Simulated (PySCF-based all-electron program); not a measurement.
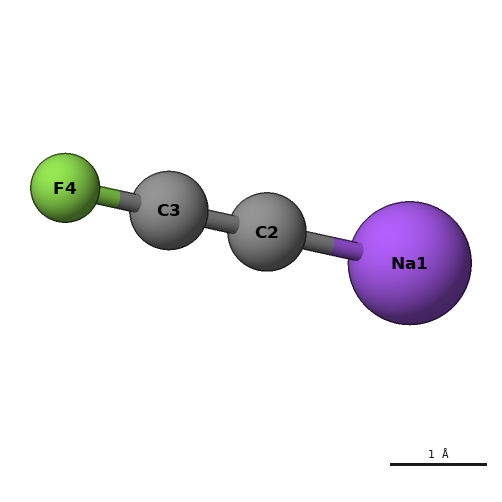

Simulated data, not a measurement (program: PySCF-based all-electron program).

Atoms carry their numbers in the input. Geometry: a fixed input geometry, not necessarily a minimum.

Give these bond angles: Na1–C2–C3, C2–C3–F4.

| angle | degrees |
| --- | --- |
| Na1–C2–C3 | 180.0 |
| C2–C3–F4 | 180.0 |
